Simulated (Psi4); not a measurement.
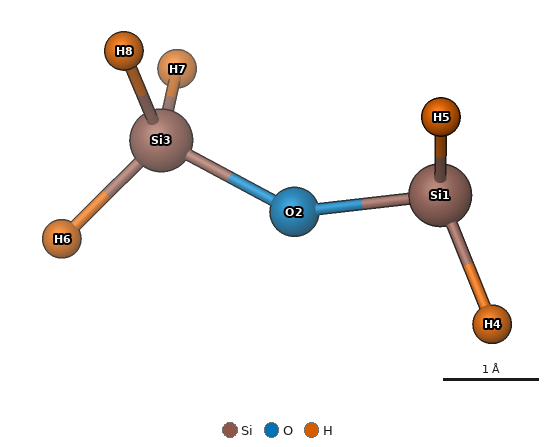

Figure 1. The input geometry (ball-and-stick view, seen at a tilt; atoms are numbered from 1 in the order of the input).

## Run report: Si2H5O, single-point calculation

Si2H5O, multiplicity 2, computed with r2SCAN/def2-SVP, UKS (Psi4 1.11).

The geometry comes from this level: PBE0-D4/def2-TZVP.

Input (job.py)
```python
import psi4

psi4.set_memory(1600000000)
psi4.set_num_threads(1)
psi4.core.set_output_file('output.dat', False)

m = psi4.geometry("""
0 2
Si    -1.281200     0.933000    -0.865900
O     -0.352300    -0.279200    -0.276900
Si     0.765000    -0.723000     0.835900
H     -1.902800     0.458100    -2.133600
H     -0.440600     2.142000    -1.118700
H      1.291900    -2.054600     0.453100
H      0.138100    -0.799300     2.180400
H      1.874100     0.266000     0.869800
units angstrom
symmetry c1
""")

psi4.set_options({
    'basis': 'def2-SVP',
    'reference': 'uks',
    'puream': True,
    'scf_type': 'pk',
    'dft_radial_points': 75,
    'dft_spherical_points': 302,
    'maxiter': 100,
})

energy_value = psi4.energy('r2scan', molecule=m)
print('E =', round(energy_value, 9))
```

Machine: 1 thread of Intel Xeon (Granite Rapids), 16 GiB of memory available, shared host.

Launch command:
```bash
python job.py
```

Log
```
=> Loading Basis Set <=

    Name: DEF2-SVP
    Role: ORBITAL
    Keyword: BASIS

         ---------------------------------------------------------
                                   SCF
                              UKS Reference
                        1 Threads,   1525 MiB Core
         ---------------------------------------------------------

  ==> Geometry <==

    Molecular point group: c1
    Full point group: C1

    Geometry (in Angstrom), charge = 0, multiplicity = 2:

       Center              X                  Y                   Z               Mass
    ------------   -----------------  -----------------  -----------------  -----------------
         SI          -1.032998890945     0.914533851321    -0.800755528766    27.976926534650
         O           -0.104098890945    -0.297666148679    -0.211755528766    15.994914619570
         SI           1.013201109055    -0.741466148679     0.901044471234    27.976926534650
         H           -1.654598890945     0.439633851321    -2.068455528766     1.007825032230
         H           -0.192398890945     2.123533851321    -1.053555528766     1.007825032230
         H            1.540101109055    -2.073066148679     0.518244471234     1.007825032230
         H            0.386301109055    -0.817766148679     2.245544471234     1.007825032230
         H            2.122301109055     0.247533851321     0.934944471234     1.007825032230

  Running in c1 symmetry.

  Rotational constants: A =      1.36962  B =      0.10326  C =      0.10049 [cm^-1]
  Rotational constants: A =  41060.14480  B =   3095.58521  C =   3012.53589 [MHz]
  Nuclear repulsion =  149.818918717058864

  Charge       = 0
  Multiplicity = 2
  Electrons    = 41
  Nalpha       = 21
  Nbeta        = 20

  ==> Algorithm <==

  SCF Algorithm Type is PK.
  DIIS enabled.
  MOM disabled.
  Fractional occupation disabled.
  Guess Type is SAD.
  Energy threshold   = 1.00e-06
  Density threshold  = 1.00e-06
  Integral threshold = 1.00e-12

  ==> Primary Basis <==

  Basis Set: DEF2-SVP
    Blend: DEF2-SVP
    Number of shells: 37
    Number of basis functions: 75
    Number of Cartesian functions: 78
    Spherical Harmonics?: true
    Max angular momentum: 2

  ==> DFT Potential <==

   => LibXC <=

    Version 7.1.2

   => Composite Functional: R2SCAN <=

    r2SCAN Meta-GGA XC Functional  (0.1021/acs.jpclett.0c02405)

    Deriv               =              1
    GGA                 =           TRUE
    Meta                =           TRUE

    Exchange Hybrid     =          FALSE
    MP2 Hybrid          =          FALSE

   => Exchange Functionals <=

    1.0000   XC_MGGA_X_R2SCAN

   => Correlation Functionals <=

    1.0000   XC_MGGA_C_R2SCAN

   => LibXC Density Thresholds  <==

    XC_MGGA_C_R2SCAN:  1.00E-15
    XC_MGGA_X_R2SCAN:  1.00E-11

   => Molecular Quadrature <=

    Radial Scheme          =       TREUTLER
    Pruning Scheme         =           NONE
    Nuclear Scheme         =       TREUTLER

    Blocking Scheme        =         OCTREE
    BS radius alpha        =              1
    Pruning alpha          =              1
    Radial Points          =             75
    Spherical Points       =            302
    Total Points           =         172897
    Total Blocks           =           1328
    Max Points             =            256
    Max Functions          =             74
    Weights Tolerance      =       1.00E-15

  ==> Integral Setup <==

  Using in-core PK algorithm.
   Calculation information:
      Number of atoms:                   8
      Number of AO shells:              37
      Number of primitives:             73
      Number of atomic orbitals:        78
      Number of basis functions:        75

      Integral cutoff                 1.00e-12
      Number of threads:                 1

  Performing in-core PK
  Using 8125350 doubles for integral storage.
  We computed 221657 shell quartets total.
  Whereas there are 247456 unique shell quartets.

  ==> DiskJK: Disk-Based J/K Matrices <==

    J tasked:                  Yes
    K tasked:                   No
    wK tasked:                  No
    Memory [MiB]:              385
    Schwarz Cutoff:          1E-12

  Cached 100.0% of DFT collocation blocks in 0.741 [GiB].

  Minimum eigenvalue in the overlap matrix is 1.2159789600E-02.
  Reciprocal condition number of the overlap matrix is 2.7993907687E-03.
    Using symmetric orthogonalization.

  ==> Pre-Iterations <==

  SCF Guess: Superposition of Atomic Densities via on-the-fly atomic UHF (no occupation information).

   -------------------------
    Irrep   Nso     Nmo
   -------------------------
     A         75      75
   -------------------------
    Total      75      75
   -------------------------

  ==> Iterations <==

                        Total Energy        Delta E     RMS |[F,P]|

   @UKS iter SAD:  -656.41727318717835   -6.56417e+02   0.00000e+00
   @UKS iter   1:  -656.70683672108794   -2.89564e-01   8.76960e-03 DIIS/ADIIS
   @UKS iter   2:  -655.83179031314216    8.75046e-01   2.02441e-02 DIIS/ADIIS
   @UKS iter   3:  -656.88408932343293   -1.05230e+00   9.80709e-04 DIIS/ADIIS
   @UKS iter   4:  -656.88769453253633   -3.60521e-03   3.18580e-04 DIIS/ADIIS
   @UKS iter   5:  -656.88807065624394   -3.76124e-04   6.60324e-05 DIIS
   @UKS iter   6:  -656.88808708524198   -1.64290e-05   1.41886e-05 DIIS
   @UKS iter   7:  -656.88808804506061   -9.59819e-07   4.21222e-06 DIIS
   @UKS iter   8:  -656.88808811989099   -7.48304e-08   1.20699e-06 DIIS
   @UKS iter   9:  -656.88808812683851   -6.94752e-09   3.56451e-07 DIIS
  Energy and wave function converged.

  ==> Post-Iterations <==

   Electrons on quadrature grid:
      Nalpha   =   21.0000054327 ; deviation = 5.433e-06
      Nbeta    =   20.0000029632 ; deviation = 2.963e-06
      Ntotal   =   41.0000083959 ; deviation = 8.396e-06

   @Spin Contamination Metric:   2.268089831E-03
   @S^2 Expected:                7.500000000E-01
   @S^2 Observed:                7.522680898E-01
   @S   Expected:                5.000000000E-01
   @S   Observed:                5.000000000E-01

    Orbital Energies [Eh]
    ---------------------

    Alpha Occupied:

       1A    -65.850475     2A    -65.849586     3A    -18.973933
       4A     -5.237940     5A     -5.237249     6A     -3.585580
       7A     -3.584013     8A     -3.583472     9A     -3.580742
      10A     -3.580676    11A     -3.580645    12A     -0.958971
      13A     -0.562065    14A     -0.469562    15A     -0.404867
      16A     -0.386219    17A     -0.378216    18A     -0.326047
      19A     -0.305398    20A     -0.286902    21A     -0.189744

    Alpha Virtual:

      22A     -0.013828    23A      0.042738    24A      0.048056
      25A      0.057633    26A      0.071993    27A      0.079144
      28A      0.103412    29A      0.172566    30A      0.258747
      31A      0.291823    32A      0.303635    33A      0.328971
      34A      0.345563    35A      0.383710    36A      0.396411
      37A      0.411983    38A      0.437391    39A      0.458990
      40A      0.533082    41A      0.538277    42A      0.539325
      43A      0.550978    44A      0.582208    45A      0.624270
      46A      0.639266    47A      0.854502    48A      0.864463
      49A      0.885696    50A      0.896001    51A      0.976298
      52A      1.110958    53A      1.118229    54A      1.222480
      55A      1.360444    56A      1.363809    57A      1.449096
      58A      1.518111    59A      1.570595    60A      1.621452
      61A      1.640824    62A      1.696814    63A      1.726055
      64A      1.730912    65A      1.776385    66A      2.012682
      67A      2.045692    68A      2.191381    69A      2.204530
      70A      2.213172    71A      2.642799    72A      2.647885
      73A      2.739426    74A      3.008061    75A      3.180780

    Beta Occupied:

       1A    -65.849597     2A    -65.847305     3A    -18.970814
       4A     -5.237251     5A     -5.235190     6A     -3.584034
       7A     -3.581225     8A     -3.580740     9A     -3.580666
      10A     -3.577917    11A     -3.577499    12A     -0.953546
      13A     -0.556022    14A     -0.459715    15A     -0.396329
      16A     -0.382462    17A     -0.369100    18A     -0.321146
      19A     -0.298184    20A     -0.282678

    Beta Virtual:

      21A     -0.096117    22A     -0.002888    23A      0.056745
      24A      0.061863    25A      0.065107    26A      0.079914
      27A      0.097689    28A      0.112679    29A      0.192649
      30A      0.269232    31A      0.295247    32A      0.308214
      33A      0.336397    34A      0.376786    35A      0.394627
      36A      0.402525    37A      0.445280    38A      0.456145
      39A      0.479574    40A      0.547106    41A      0.550538
      42A      0.557643    43A      0.561432    44A      0.597797
      45A      0.630732    46A      0.668759    47A      0.862250
      48A      0.872347    49A      0.887832    50A      0.901369
      51A      0.985416    52A      1.116986    53A      1.128352
      54A      1.229112    55A      1.360576    56A      1.366883
      57A      1.457453    58A      1.521350    59A      1.573370
      60A      1.627158    61A      1.644545    62A      1.700777
      63A      1.726591    64A      1.733560    65A      1.778486
      66A      2.013146    67A      2.052546    68A      2.194473
      69A      2.205572    70A      2.215158    71A      2.652627
      72A      2.658413    73A      2.750769    74A      3.014593
      75A      3.189297

    Final Occupation by Irrep:
              A
    DOCC [    20 ]
    SOCC [     1 ]
    NA   [    21 ]
    NB   [    20 ]

  @UKS Final Energy:  -656.88808812683851

   => Energetics <=

    Nuclear Repulsion Energy =            149.8189187170588639
    One-Electron Energy =               -1206.4729163970364425
    Two-Electron Energy =                 452.0034053669145351
    DFT Exchange-Correlation Energy =     -52.2374958137753538
    Empirical Dispersion Energy =           0.0000000000000000
    VV10 Nonlocal Energy =                  0.0000000000000000
    Total Energy =                       -656.8880881268385110

  UHF NO Occupations:
  HONO-2 :   19  A 1.9998197
  HONO-1 :   20  A 1.9991661
  HONO-0 :   21  A 1.0000000
  LUNO+0 :   22  A 0.0008339
  LUNO+1 :   23  A 0.0001803
  LUNO+2 :   24  A 0.0000835
  LUNO+3 :   25  A 0.0000221

Computation Completed

Properties will be evaluated at   0.000000,   0.000000,   0.000000 [a0]

Properties computed using the SCF density matrix

 Multipole Moments:

 ------------------------------------------------------------------------------------
     Multipole            Electronic (a.u.)      Nuclear  (a.u.)        Total (a.u.)
 ------------------------------------------------------------------------------------

 L = 1.  Multiply by 2.5417464519 to convert [e a0] to [Debye]
 Dipole X            :         -1.9969229            2.0630999            0.0661770
 Dipole Y            :          0.1507041           -0.0727773            0.0779268
 Dipole Z            :         -0.4189082            0.5418285            0.1229203
 Magnitude           :                                                    0.1598793

 ------------------------------------------------------------------------------------

	total time  =          9 seconds =       0.15 minutes
```

Standard output
```
E = -656.888088127
```

Results in brief

```json
{"quantity": "outcome", "value": "converged"}
{"quantity": "total energy", "value": "−656.888088 hartree"}
{"quantity": "basis functions", "value": "75"}
{"quantity": "⟨S²⟩", "value": "0.752"}
{"quantity": "dipole moment", "value": "0.41 D"}
{"quantity": "wall time", "value": "9.3 s"}
{"quantity": "peak memory", "value": "1 GiB"}
```
